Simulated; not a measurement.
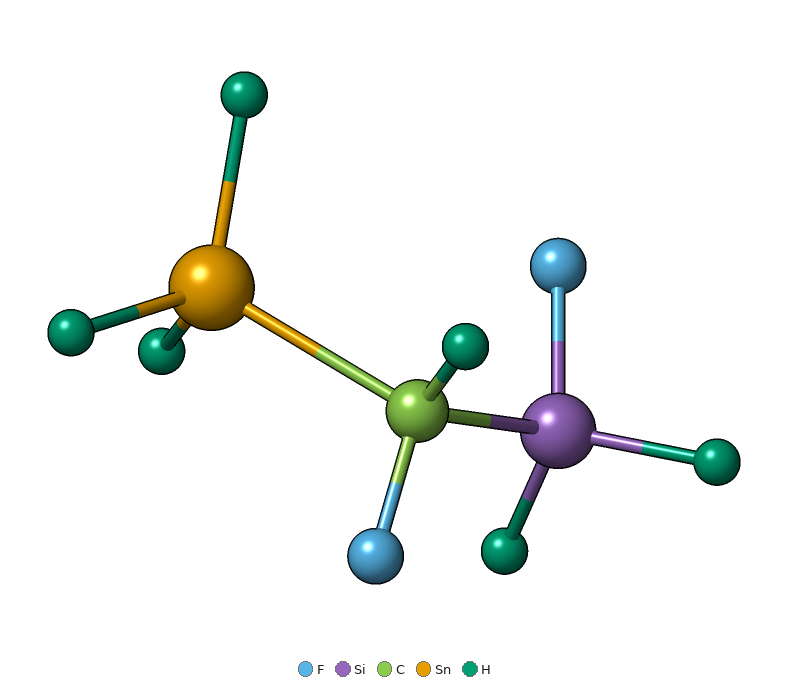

Source: calculation with the program.

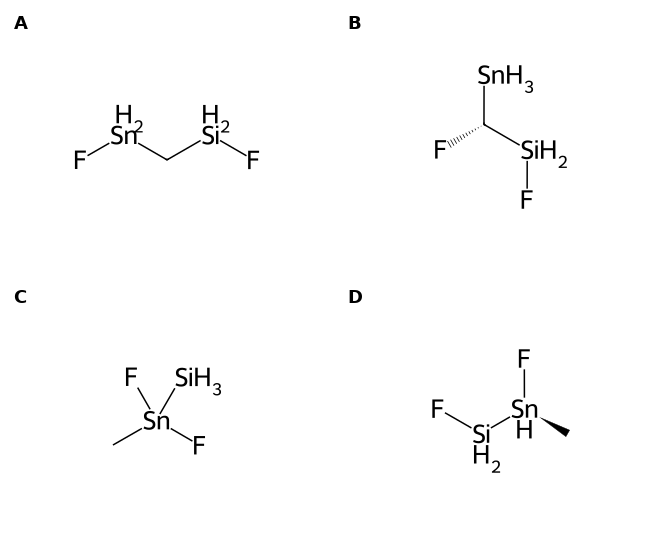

**The first picture shows one of the molecules drawn in the second. Which?**

B, `F[SiH2][C@H](F)[SnH3]`.

Run times: 4 timed runs behind this took 12 to 29 s of wall time each, on 2 threads of AMD EPYC 7R13, plus one NVIDIA H100 GPU for one of the runs. Shared hosts and GPUs; development build.
